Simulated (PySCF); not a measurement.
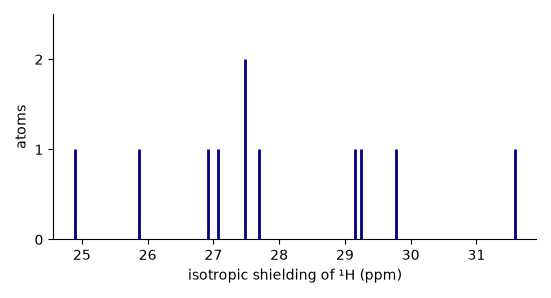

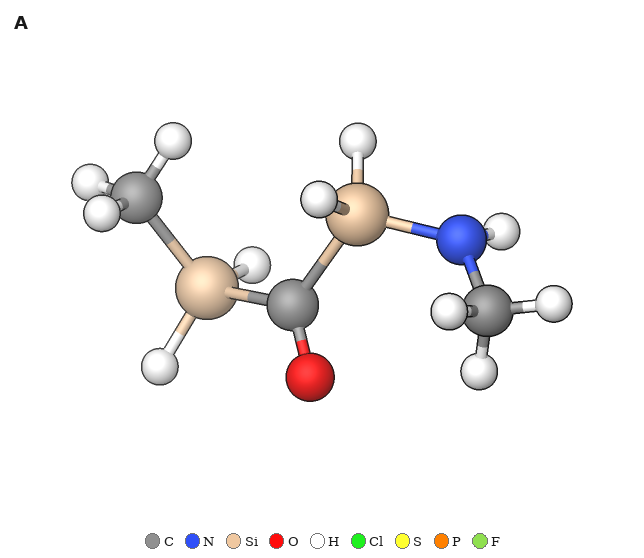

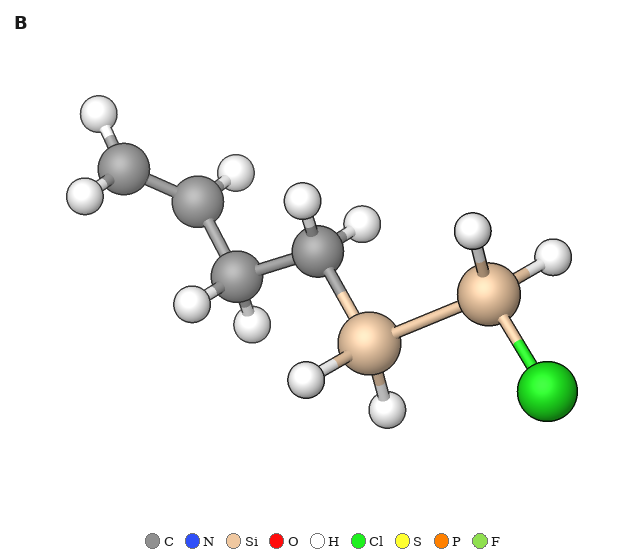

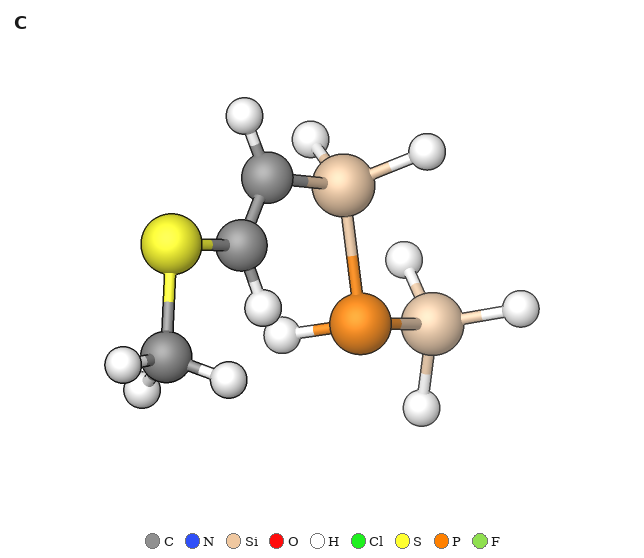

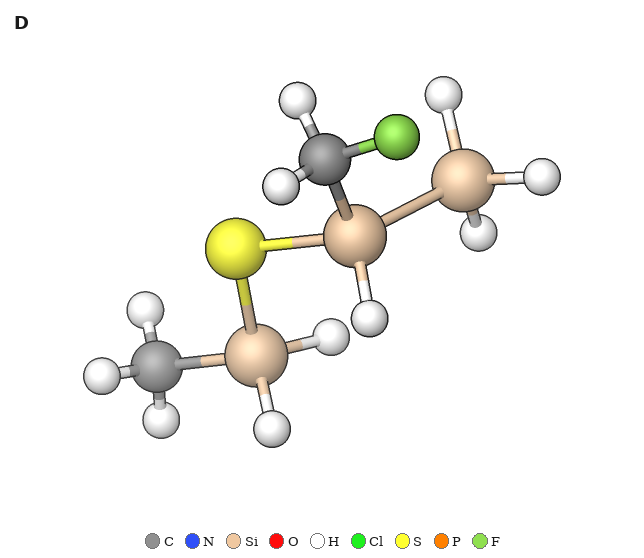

The sticks are computed shieldings of one of the molecules, for one fixed geometry (GFN2-xTB) with near-equal lines merged to their mean. Low shielding means a high chemical shift. Method: GIAO PBE0/pcSseg-1 NMR shielding, non-relativistic, gas phase (PySCF 2.14.0).

Question: Match the spectrum to a structure.

Answer: C, `CS/C=C/[SiH2]P[SiH3]`. Its 11 H atoms give lines at 24.90, 25.87, 26.92, 27.07, 27.48 (2 atoms), 27.69, 29.16, 29.25, 29.78, 31.58 ppm.

The geometry is semi-empirical. Around P, Si such bond lengths and angles can be off by a tenth of an ångström or more and by several degrees, and values that hang on the shape move with them.

Time and hardware: 4 timed runs behind this (PBE0/pcSseg-1 NMR shielding; inputs of 18 atoms) took 55 to 61 s of wall time each, on one thread of Arm Neoverse N1. The hosts were shared with other jobs.
